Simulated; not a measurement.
## Geometry relaxation, with input and output: CmP (part 1 of 2)

CmP (2 atoms in the cell), computed with DFT PBE+U, scalar-relativistic, plane waves, PAW, Ueff = 4 eV on Cm f, spin-polarised.

The structure was built on a prototype by a generator; it need not be a known phase. It belongs to a series of runs on one base structure; here: volume 28.416 Å³/atom. Figures and captions count atoms from 1; the log counts them from 0 in places.

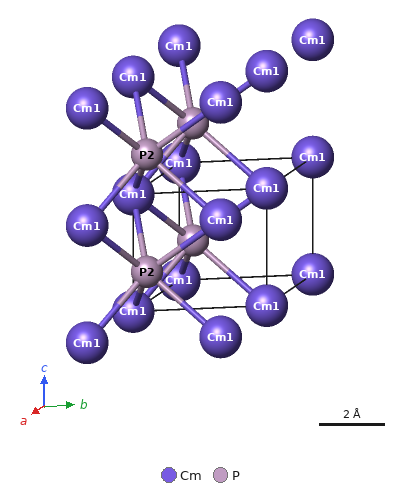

**Figure 1.** The starting structure (ball-and-stick view of the cell of the calculation, repeated 2 × 1 × 2, seen slightly off an axis; atoms are numbered from 1 in the order of the input). Near neighbours in the crystal (not all of them lie inside the picture): Cm has 6 P at 3.06 Å; P has 6 Cm at 3.06 Å.

## Summary

```json
{"quantity": "outcome", "value": "converged"}
{"quantity": "space group (tolerance 0.01 Å)", "value": "P-6m2 (187)"}
{"quantity": "electrons treated", "value": "23"}
{"quantity": "free energy", "value": "−16951.7738 eV"}
{"quantity": "Fermi energy", "value": "9.940 eV"}
{"quantity": "gap on the k-point mesh", "value": "none (metallic)"}
{"quantity": "net moment of the cell", "value": "7.06 μB"}
{"quantity": "integrated absolute moment", "value": "7.34 μB"}
{"quantity": "pressure", "value": "−7.02 GPa"}
{"quantity": "final volume", "value": "56.83 Å³"}
{"quantity": "largest force (length of the vector) at the end", "value": "under 0.001 eV/Å"}
{"quantity": "final cell", "value": "a = 4.191 Å, b = 4.191 Å, c = 3.736 Å, α = 90.00°, β = 90.00°, γ = 120.00°"}
{"quantity": "hardware", "value": "2 threads of Intel Xeon (Sapphire Rapids), 128 GiB of memory available, shared host"}
{"quantity": "wall time", "value": "12 s (CPU time 22 s)"}
{"quantity": "peak memory", "value": "0.53 GiB"}
```

## Notes

The electronic state found may not be the lowest one. DFT+U on an f shell has many self-consistent states, and spin–orbit coupling is left out here. The cell is under a tension of 7.0 GPa at this level, so it is not at its equilibrium volume.

## Input
```yaml
crystal:
  lattice:
    - [4.1910675071, 0.0, 0.0]
    - [-2.0955337536, 3.6295709301, 0.0]
    - [0.0, 0.0, 3.7360973137]
  atoms:
    - { symbol: Cm, position: [0.0, 0.0, 0.0], spin: 7.62 }
    - { symbol: P, position: [0.6666666667, 0.3333333333, 0.5] }
basis:
  ecutwfc: 420
  ecutrho_ratio: 4
kpoints:
  mp_grid: { grid: [6, 6, 6] }
hamiltonian:
  xc: pbe
  hubbard:
    sites:
      - { species: Cm, l: f, u_eff: 4.0, starting_ns: start.occupation_matrices }
    ns_hold: { iters: 6 }
scf:
  occupations: { method: gaussian, width: 0.05 }
  lower_state_search: "off"
output:
  forces: true
  stress: true
  eigenvalues: true
  populations: true
magnetization:
  spin_polarized: true
relax:
  f_tol: 0.04
  max_steps: 40
  cell: { stress_tol: 0.4, fix: [volume] }
```

Run as:
```bash
dft run input.yaml --threads 2 --pin off --max-ram 3072MiB --backend cpu --events-out ev --progress --plain --runs-dir out
```

## The program's output
```
Cm: projections on atomic orbitals take those of the free atom [Xe 4f14 5d10] 5f7 6s2 6p6 6d1 7s2, of charge +0.00 (hamiltonian.pseudopotentials.projection_atoms); the dataset's partial waves leave at most 1.5e-4 of an orbital's norm unspanned inside its sphere
P: projections on atomic orbitals take those of the free atom [Ne] 3s2 3p3, of charge +0.00 (hamiltonian.pseudopotentials.projection_atoms); the dataset's partial waves leave at most 1.0e-7 of an orbital's norm unspanned inside its sphere
hamiltonian.hubbard.sites[].starting_ns: atoms 0 take their starting occupation matrices from start.occupation_matrices, whose run converged (SHA-256 )
Engine: dft, x86_64-unknown-linux-gnu
Pseudopotentials: kind: paw
Pseudopotential: Cm, paw, valence charge 18, recommended cutoff 420 eV (normal), Cm.paw
Pseudopotential: P, paw, valence charge 5, recommended cutoff 420 eV (normal), P.paw
Functional definition: PBE
  parameter kappa = 0.804
  parameter beta = 0.06672455060314922
  exchange = pbe_x(kappa = kappa, mu = beta*pi^2/3)
  correlation = pbe_c(beta = beta)
Crystal: 2 atoms, lattice volume = 56.833 Å³
Basis set: ecut = 420 eV, 1123 PW (Γ), exchange–correlation on 60×60×50 points (8 copies of the dense FFT grid, shifted against one another)
Bands: 20, of which v1, the nominal top of the filled ones, is band 12 counted from 1 (11 counted from 0)
Symmetry: 12 space group operations
Space group: P-6m2 (ITA 187), of the structure as read, at distance tolerance 3.8e-5 Å
Magnetic group: BNS 187.209 (UNI 1439), of the structure as read, at distance tolerance 3.8e-5 Å
k-points: 28 of 216 (time reversal used)
Non-local potential: Cm, projectors of the file, l = 0: 3, l = 1: 2, l = 2: 2, l = 3: 3
Non-local potential: P, projectors of the file, l = 0: 2, l = 1: 2, l = 2: 2
PAW form: soft (Blöchl's): semilocal exchange-correlation on the pseudo side does not see the compensation charge
PAW one-centre angular grid: Cm, 590 points (default); XC on 64 Gauss nodes
PAW one-centre angular grid: P, 110 points (default); XC on 64 Gauss nodes
Initial density: superposition of atomic densities (chi_scale 0.1, normalization cell, long waves kept (reshape's long-wave potential 0.00 eV rms))
Starting moments: Σ|m| = 7.62 μB on 1 of 2 sites
Initial wavefunctions: pseudopotential atomic-orbital guess
Functional: x = pbe(κ = 0.804, μ = 0.2195149727645171), c = pbe(β = 0.06672455060314922)
SCF iter   1: F=—  HF=-16950.459520 eV  |F-HF|=—  |Δ(HF+E_count)|=         —  Δρ=1.16e-1 (↑1.05e-1 ↓1.16e-1)  dr2=7.94e-1  dr2_m=6.33e0  M=7.066 μB ∫|m|=7.427 μB  β_m=1.00  ethr=3.10e-3  ⟨swp⟩=6.0  Hψ=5557  notcnv=0
preconditioner: auto → none  [insulator: Δε(μ)=0.139 eV  Ē_g=12.233 eV  σ=0.050 eV  W_gap=0.69  n_scr=8 (ndim 8)  ℏωp=22.6 eV  f_vac=0.000  D(μ)=0.32/eV (n_scr^D=0)  ε∞_Penn≈4.4]
SCF iter   2: F=—  HF=-16947.878076 eV  |F-HF|=—  |Δ(HF+E_count)|=    2.58e0  Δρ=1.38e-2 (↑1.19e-2 ↓1.38e-2)  dr2=1.60e-1  dr2_m=4.86e-2  M=7.054 μB ∫|m|=7.363 μB  β_m=1.00  ethr=3.10e-3  ⟨swp⟩=2.4  Hψ=2646  notcnv=0  defer=111
SCF iter   3: F=—  HF=-16949.703845 eV  |F-HF|=—  |Δ(HF+E_count)|=    1.83e0  Δρ=5.19e-3 (↑5.19e-3 ↓4.42e-3)  dr2=4.41e-2  dr2_m=6.22e-4  M=7.057 μB ∫|m|=7.335 μB  β_m=1.00  ethr=6.98e-4  ⟨swp⟩=2.2  Hψ=1875  notcnv=0  defer=113
SCF iter   4: F=—  HF=-16950.707522 eV  |F-HF|=—  |Δ(HF+E_count)|=    1.00e0  Δρ=1.93e-3 (↑1.93e-3 ↓1.16e-3)  dr2=2.87e-3  dr2_m=6.55e-4  M=7.062 μB ∫|m|=7.336 μB  β_m=1.00  ethr=1.92e-4  ⟨swp⟩=2.3  Hψ=2049  notcnv=0  defer=113
SCF iter   5: F=—  HF=-16951.300418 eV  |F-HF|=—  |Δ(HF+E_count)|=   5.93e-1  Δρ=1.06e-3 (↑6.01e-4 ↓1.06e-3)  dr2=8.39e-4  dr2_m=1.00e-4  M=7.063 μB ∫|m|=7.337 μB  β_m=0.30  ethr=1.25e-5  ⟨swp⟩=2.5  Hψ=1958  notcnv=0  defer=113
Mixer restart at iter 5: flushing history
spin-set hold released at iteration 5 (site moments contracting): the magnetisation degrees of freedom join the quasi-Newton model from the next iteration; the mixer history was flushed
SCF iter   6: F=—  HF=-16951.547034 eV  |F-HF|=—  |Δ(HF+E_count)|=   2.47e-1  Δρ=1.15e-3 (↑4.12e-4 ↓1.15e-3)  dr2=4.68e-4  dr2_m=1.96e-4  M=7.063 μB ∫|m|=7.336 μB  β_m=0.64  ethr=3.65e-6  ⟨swp⟩=2.5  Hψ=2113  notcnv=0  defer=112
SCF iter   7: F=—  HF=-16951.773812 eV  |F-HF|=—  |Δ(HF+E_count)|=   2.27e-1  Δρ=6.32e-4 (↑6.32e-4 ↓3.75e-4)  dr2=4.71e-4  dr2_m=8.54e-5  M=7.064 μB ∫|m|=7.339 μB  β_m=0.64  ethr=2.03e-6  ⟨swp⟩=3.3  Hψ=2266  notcnv=0  defer=112
Mixer restart at iter 7: flushing history
SCF iter   8: F=—  HF=-16951.773853 eV  |F-HF|=—  |Δ(HF+E_count)|=         —  Δρ=3.21e-4 (↑3.21e-4 ↓1.97e-4)  dr2=1.94e-4  dr2_m=1.80e-5  M=7.063 μB ∫|m|=7.337 μB  β_m=0.64  ethr=2.03e-6  ⟨swp⟩=2.0  Hψ=1517  notcnv=0  defer=112
SCF iter   9: F=—  HF=-16951.773892 eV  |F-HF|=—  |Δ(HF+E_count)|=   3.85e-5  Δρ=2.00e-4 (↑2.00e-4 ↓1.97e-4)  dr2=2.03e-4  dr2_m=1.41e-6  M=7.064 μB ∫|m|=7.339 μB  β_m=0.49  ethr=8.42e-7  ⟨swp⟩=2.1  Hψ=1543  notcnv=0  defer=112
SCF iter  10: F=—  HF=-16951.773836 eV  |F-HF|=—  |Δ(HF+E_count)|=   5.62e-5  Δρ=8.85e-5 (↑8.85e-5 ↓5.30e-5)  dr2=9.76e-7  dr2_m=2.56e-6  M=7.064 μB ∫|m|=7.338 μB  β_m=0.70  ethr=8.42e-7  ⟨swp⟩=2.2  Hψ=1458  notcnv=0  defer=112
SCF iter  11: F=—  HF=-16951.773842 eV  |F-HF|=—  |Δ(HF+E_count)|=   6.17e-6  Δρ=1.25e-5 (↑1.25e-5 ↓1.06e-5)  dr2=3.19e-7  dr2_m=2.12e-9  M=7.064 μB ∫|m|=7.338 μB  β_m=0.59  ethr=4.24e-9  ⟨swp⟩=2.3  Hψ=1776  notcnv=0  defer=112
iter 12 did not close the SCF: its close was put off until two iterations running show no level that it waits for move by more than its bar (scf_convergence_deferred on its scf_iter line)
SCF iter  12: F=-16951.773842 eV  HF=-16951.773842 eV  |F-HF|=5.67e-9  |Δ(HF+E_count)|=   1.43e-7  Δρ=1.57e-6 (↑1.57e-6 ↓1.32e-6)  dr2=6.72e-10  dr2_m=6.56e-10  M=7.064 μB ∫|m|=7.338 μB  β_m=0.75  ethr=4.35e-10  ⟨swp⟩=8.1  Hψ=5767  notcnv=0
iter 13 did not close the SCF: its close was put off until two iterations running show no level that it waits for move by more than its bar (scf_convergence_deferred on its scf_iter line)
SCF iter  13: F=-16951.773842 eV  HF=-16951.773842 eV  |F-HF|=2.18e-11  |Δ(HF+E_count)|=   6.14e-9  Δρ=4.25e-7 (↑3.22e-7 ↓4.25e-7)  dr2=2.38e-10  dr2_m=4.83e-11  M=7.064 μB ∫|m|=7.338 μB  β_m=0.79  ethr=2.92e-12  ⟨swp⟩=1.0  Hψ=3000  notcnv=0
SCF iter  14: F=-16951.773842 eV  HF=-16951.773842 eV  |F-HF|=2.18e-11  |Δ(HF+E_count)|=  1.38e-10  Δρ=1.14e-7 (↑1.14e-7 ↓8.89e-8)  dr2=8.83e-13  dr2_m=5.20e-12  M=7.064 μB ∫|m|=7.338 μB  ethr=1.03e-12  ⟨swp⟩=1.0  Hψ=2967  notcnv=0
SCF 1 converged in 14 iterations: F = -16951.773842 eV  dr2 = 8.83e-13
  greatest PAW one-centre occupation: 0.994 electrons in one spin orbital (limit 2), on the Cm atom at site 0 (counted from 0), in its partial waves of l = 0
relax step   1: F+E_penalty+E_count = -16951.77384156 eV  Δ(F+E_penalty+E_count) = +0.000e0 eV  max|allowed force component| = 9.252e-18 eV/Å  Δτ_max = 0.0000 Å  P = -7.021 GPa  Ω = 56.833 Å³  fix = [volume]  reactions: volume -7.021 GPa  (14 SCF iters, dr2 threshold 1.00e-7 eV, accepted)
Initial density: handed on by an earlier stage of this run
Starting moments: Σ|m| = 7.62 μB on 1 of 2 sites; this step starts from the density that it was given
Initial wavefunctions: pseudopotential atomic-orbital guess (no wavefunctions were taken with the density)
iter 1 solved again at ethr=9.30e-8 eV; its pass at ethr=3.10e-3 eV (dr2=2.14e-5 eV) is discarded
```
